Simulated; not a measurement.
# The potential across 1T-SbTeI bilayer, like faces together

1T-SbTeI bilayer, like faces together between vacuum on both sides (PBE-D4, 12 × 12 k-points in the plane). The curve is the electrostatic potential energy of an electron, averaged over planes parallel to the surface; zero is the valence edge.

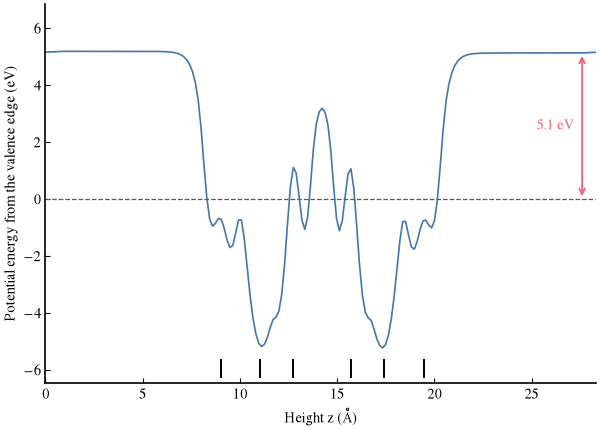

Away from the layers the potential is flat, and its height above the valence edge is the ionisation energy: 5.1 eV on the upper face and 5.2 eV on the lower one. The ticks at the foot mark the six atomic layers, 10.4 Å from the first to the last. Near the atoms the curve depends on how their cores are smoothed; only its flat parts count here. PBE puts the valence edge too high as a rule, so measured ionisation energies tend to be larger. The sheet is a model: the run doesn't tell whether it can be made.

Values given without a source come from calculations.

The run (SCF, bands and DOS, PBE-D4, SbTeI, 6 atoms, k-mesh 12×12×1, cutoff 420 eV) took 45 s on 4 threads of Arm Neoverse V1, shared host.
